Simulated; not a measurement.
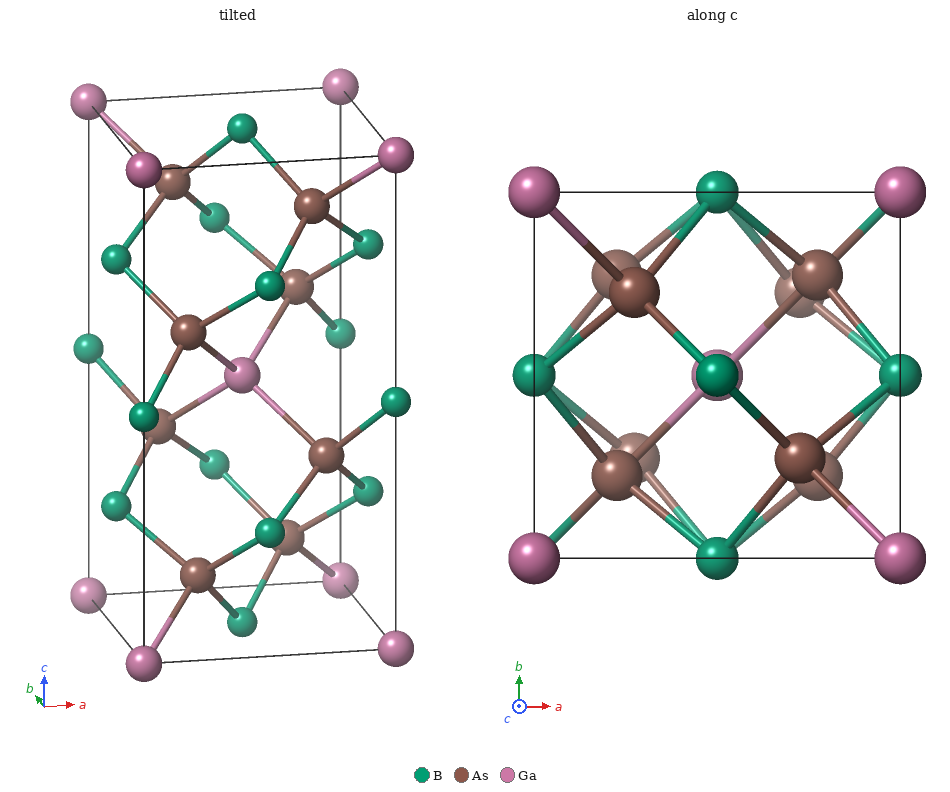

We look at a ball-and-stick model of the crystal slightly off an axis and along the c axis. The frame is the conventional unit cell; atoms at its boundary are shown with their periodic copies.

GaB₃As₄, space group I-42m (No. 121), a = 5.018 Å, b = 5.018 Å, c = 9.975 Å, α = 90.00°, β = 90.00°, γ = 90.00°. Origin of the cell: a structure type filled with these elements by a generator (whether the compound takes this form wasn't checked). Earlier steps of the study may have refined or changed the cell and positions. A calculation with the program used it as input.

This one geometry was computed with an electronic-structure code (DFT, plane waves, PAW) at five levels of theory: PBE with spin-orbit coupling, HSE06, PBE, r2SCAN and PBE0. It was relaxed beforehand with r2SCAN.

**Which level gives the highest pressure at this volume, and what does that say about its equilibrium volume?**

Highest: PBE with spin-orbit coupling (2.3 GPa) and PBE (2.3 GPa), which points to the largest equilibrium volume. Lowest, with the smallest volume: HSE06 (-0.5 GPa) and PBE0 (-0.7 GPa). Levels within 0.5 GPa of each other can't be told apart.

**How does the band gap change with the level of theory?**

PBE with spin-orbit coupling: a gap of 0.77 eV, indirect; PBE: a gap of 0.85 eV, indirect; r2SCAN: a gap of 1.06 eV, indirect; HSE06: a gap of 1.47 eV, indirect; PBE0: a gap of 2.13 eV, indirect.

**Collect the results in a table.**

| level | cutoff (eV) | k-mesh of the run's cell | gap (eV) | pressure (GPa) |
| --- | --- | --- | --- | --- |
| PBE with spin-orbit coupling | 420 | 8×8×8 | 0.77 | 2.3 |
| HSE06 | 420 | 4×4×4 | 1.47 | -0.5 |
| PBE | 420 | 8×8×8 | 0.85 | 2.3 |
| r2SCAN | 500 | 8×8×8 | 1.06 | 0.0 |
| PBE0 | 420 | 4×4×4 | 2.13 | -0.7 |

Gaps are taken on the k-mesh, the band path or extra points of each run.

Run times: 5 timed runs behind this (inputs of 8 atoms) took 27 s to 6.4 min of wall time each (median 2.8 min), on 4 threads of Intel Xeon at 2.5 GHz (Skylake/Cascade Lake). Of these: PBE band structure, 27 s; r2SCAN single point, 38 s; PBE0 single point, 6.2 min; HSE06 single point, 6.4 min. Launch command: `dft run input.yaml --threads 4 --pin off --max-ram 6451MiB --backend cpu --events-out ev --progress --plain --runs-dir out`. The times give a sense of scale, and aren't a controlled comparison. The hosts were shared with other jobs. The program was a development build.
